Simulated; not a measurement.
A series of calculations on AlSiH₇O₂

### Relaxation

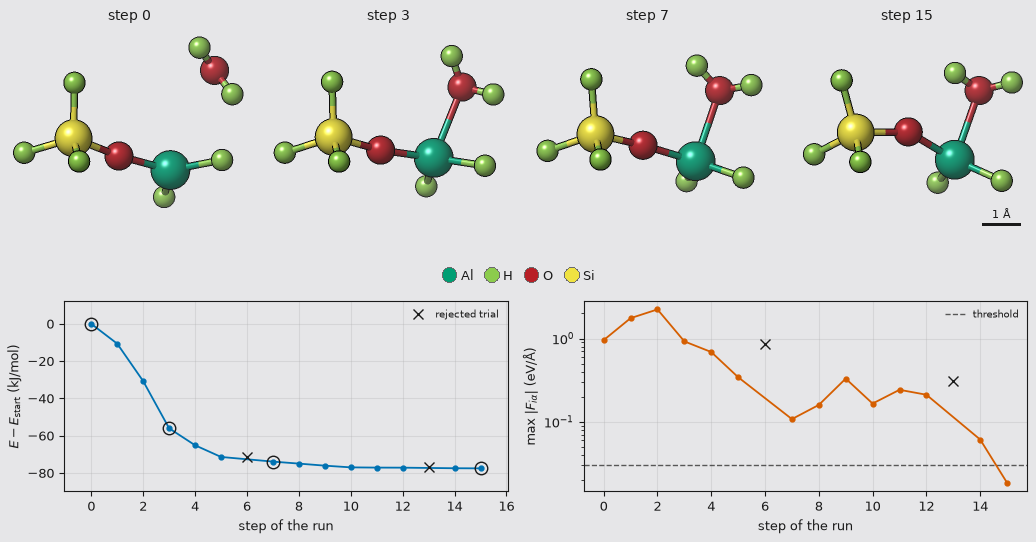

Frames of a relaxation of AlSiH$_{7}$O$_{2}$, marked on the history of the run. A ball-and-stick model, seen at a tilt.

The run was meant to prepare an end point of a later path (reaction) calculation, from a guessed geometry; whether the relaxed structure still is that end point isn't judged here.

Theory: RKS PBE0/def2-SVP.

Input
```yaml
crystal:
  periodic: [false, false, false]
  atoms:
    - { symbol: Al, position_ang: [0.283924, -0.259437, -0.010432] }
    - { symbol: H, position_ang: [0.444385, 0.013659, 1.529124] }
    - { symbol: H, position_ang: [1.460864, -0.130662, -1.053591] }
    - { symbol: O, position_ang: [-1.217459, -0.881998, -0.519944] }
    - { symbol: Si, position_ang: [-2.740249, -1.415588, -0.842897] }
    - { symbol: H, position_ang: [-3.077942, -2.587169, 0.023536] }
    - { symbol: H, position_ang: [-3.733617, -0.328195, -0.57628] }
    - { symbol: H, position_ang: [-2.864977, -1.829495, -2.273701] }
    - { symbol: O, position_ang: [-0.480995, 2.438168, 0.946245] }
    - { symbol: H, position_ang: [-1.438862, 2.455694, 1.063707] }
    - { symbol: H, position_ang: [-0.178873, 1.772124, 1.608534] }
basis:
  gaussian: { orbitals: def2-SVP }
hamiltonian:
  xc: pbe0
relax:
  f_tol: 0.03
  max_steps: 50
output:
  orbitals: {}
```

Command:
```bash
dft run input.yaml --threads 2 --pin off --max-ram 3072MiB --backend cpu --events-out ev --progress --plain --runs-dir out
```

### What happens along the run?

The largest move after the best rigid fit is that of H10, 0.89 Å. By element the largest moves are H 0.89 Å, O 0.74 Å, Al 0.35 Å, Si 0.21 Å. Some distances before and after: Al1–H10 3.390 → 2.337 Å, Al1–O9 2.963 → 2.009 Å, Al1–O4 1.703 → 1.753 Å, Al1–H2 1.572 → 1.598 Å. New bonds form, among them: Al1–O9 (2.96 → 2.01 Å). Bond angles that change, for instance: Al1–O4–Si5 173.2° → 153.3°, H10–O9–H11 103.6° → 107.3°, H3–Al1–O4 119.3° → 116.3°. Over 13 accepted moves (15 points after the start) the energy falls by 77.5 kJ/mol. The largest force component goes from 0.96 to 0.019 eV/Å. The line search rejected the trial steps at points 6, 13 of the run, counted from 0. The run took 35 s on 2 threads of Arm Neoverse V2, on a shared host, peak memory 0.2 GiB. From step 0 to 3: O9 moves most (0.55 Å), energy −56.0 kJ/mol. From step 3 to 7: H10 moves most (0.45 Å), energy −17.9 kJ/mol. From step 7 to 15: O4 moves most (0.41 Å), energy −3.62 kJ/mol.

| step | E − E(0), kJ/mol | largest force component, eV/Å | note |
| --- | --- | --- | --- |
| 0 | 0.00 | 0.9561 |  |
| 1 | -10.63 | 1.7537 |  |
| 2 | -30.70 | 2.2329 |  |
| 3 | -55.99 | 0.9236 |  |
| 4 | -65.09 | 0.6882 |  |
| 5 | -71.36 | 0.3435 |  |
| 6 | -71.35 | 0.8499 | rejected |
| 7 | -73.85 | 0.1080 |  |
| 8 | -74.92 | 0.1597 |  |
| 9 | -76.02 | 0.3303 |  |
| 10 | -76.94 | 0.1659 |  |
| 11 | -77.06 | 0.2425 |  |
| 12 | -77.10 | 0.2115 |  |
| 13 | -76.93 | 0.3092 | rejected |
| 14 | -77.41 | 0.0614 |  |
| 15 | -77.47 | 0.0186 |  |

### Relaxation

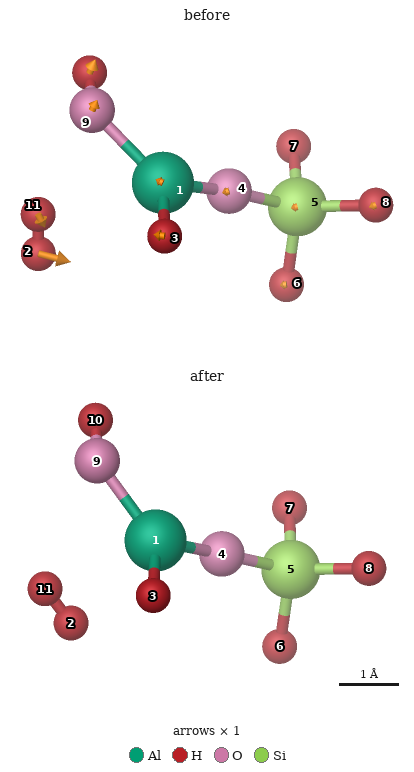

The structure of AlSiH7O2 before (top) and after (bottom) a relaxation, at one scale. The orange arrows give the displacements, at their true length.

Style: ball-and-stick. Shown from a free direction.

The run was meant to prepare an end point of a later path (reaction) calculation, from a guessed geometry; whether the relaxed structure still is that end point isn't judged here.

Level of theory: RKS PBE0/def2-SVP. Settings: no spin polarisation; force threshold 0.03 eV/Å; at most 50 steps.

> What changed between the two?

After 9 accepted moves (11 points after the start) the energy has fallen by 10.6 kJ/mol. The largest force component goes from 1.6 to 0.0031 eV/Å. The line search rejected the trial steps at points 6, 8 of the run, counted from 0. H2 moves most after the best rigid fit: 0.58 Å. Largest moves by element: H 0.58 Å, O 0.21 Å, Al 0.14 Å, Si 0.12 Å. Some distances before and after: Al1–H11 2.422 → 2.331 Å, Al1–O9 1.747 → 1.702 Å, H2–H11 0.722 → 0.765 Å, O4–Si5 1.648 → 1.643 Å. Bond angles that change, for instance: Al1–O9–H10 122.5° → 126.7°. Cost: 27 s on 2 threads of Arm Neoverse V2, with other jobs on the host, peak memory 0.2 GiB.

Limits of the set-up: the start holds two separate molecules, 2.2 Å apart at their closest, whose relative position is a soft coordinate and is computed without a dispersion correction.

### Path

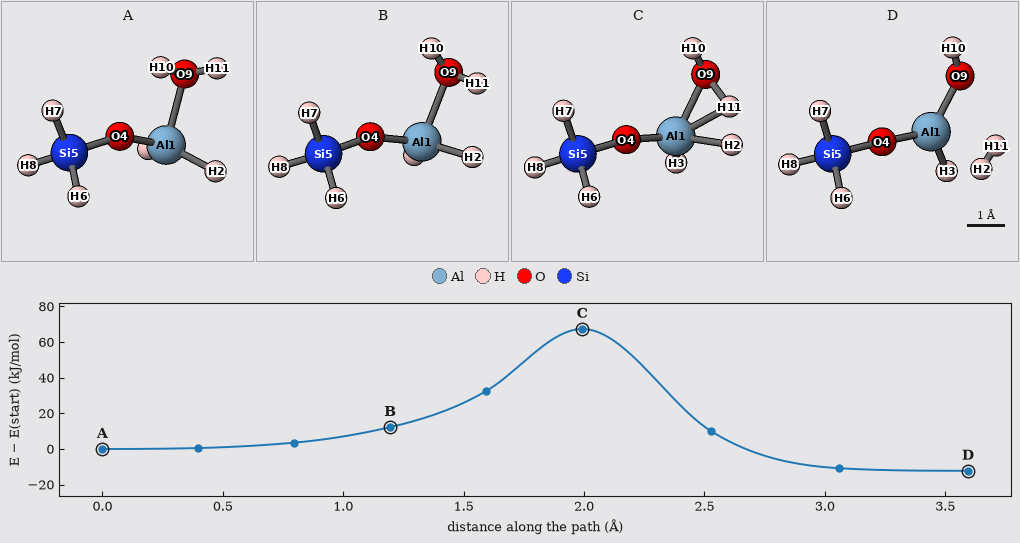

NEB run on AlSiH7O2. Images are numbered from 0 (start) to 8 (end). Frames A to D are images 0, 3, 5, 8. A ball-and-stick model, seen at a tilt.

Method: RKS PBE0/def2-SVP. Set-up: 7 movable images; climbing image; force threshold 0.03 eV/Å; iteration limit 60; starting path through a guess of the saddle point.

Read off the barrier and say what moves.

Answer. Breaking: Al1–H2 (1.60 → 1.78 at the top → 2.39 Å), O9–H11 (0.97 → 1.25 at the top → 2.61 Å). Forming: H2–H11 (2.79 → 1.05 at the top → 0.76 Å). Forward barrier 67.4 kJ/mol, backward barrier 79.6 kJ/mol, with image 5 at the top; the reaction energy is −12.2 kJ/mol. The band is converged. At the top, the vibrational analysis gives one imaginary mode (1185i cm⁻¹), as a transition state must have.

Cost: 6 min on 2 threads of Arm Neoverse V2 (shared host), peak memory 0.21 GiB.
